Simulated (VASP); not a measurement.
# Electronic density of states of Bi₂Se₃ quintuple layer monolayer

Bi₂Se₃ quintuple layer monolayer, a = 4.122 Å in the plane. Computed with PBE-D3(BJ) in VASP (a plane-wave cutoff of 300 eV and 12 × 12 × 1 k-points). The cell was relaxed with PBE-D3(BJ). Zero is the top of the valence band.

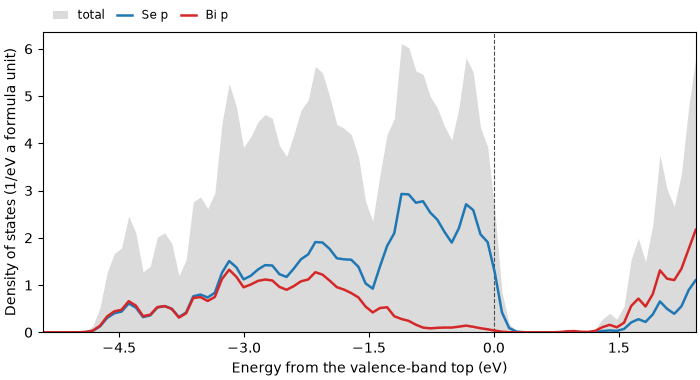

On the mesh of the run the filled and the empty states are 0.93 eV apart. The filled states reach without a break from zero down to about −4.8 eV and hold 18 electrons a formula unit; taken together they are mainly Se p (about 40 %). The run's other 10 electrons a formula unit lie deeper. In the first eV above the gap the states are mainly Bi p (about 35 %). Gaps from PBE tend to be too small. The curves by orbital and the shares of the total count only what lies inside spheres round the atoms; the rest lies between them. Spin–orbit coupling is left out. Whether such a sheet can be made isn't asked here.

The run (VASP, SCF and DOS, PBE+D3(BJ), Bi2Se3, 5 atoms, k-mesh 12×12×1, cutoff 300 eV) took 38 s on 2 MPI ranks of Intel Xeon Platinum 8488C (Sapphire Rapids), shared host.
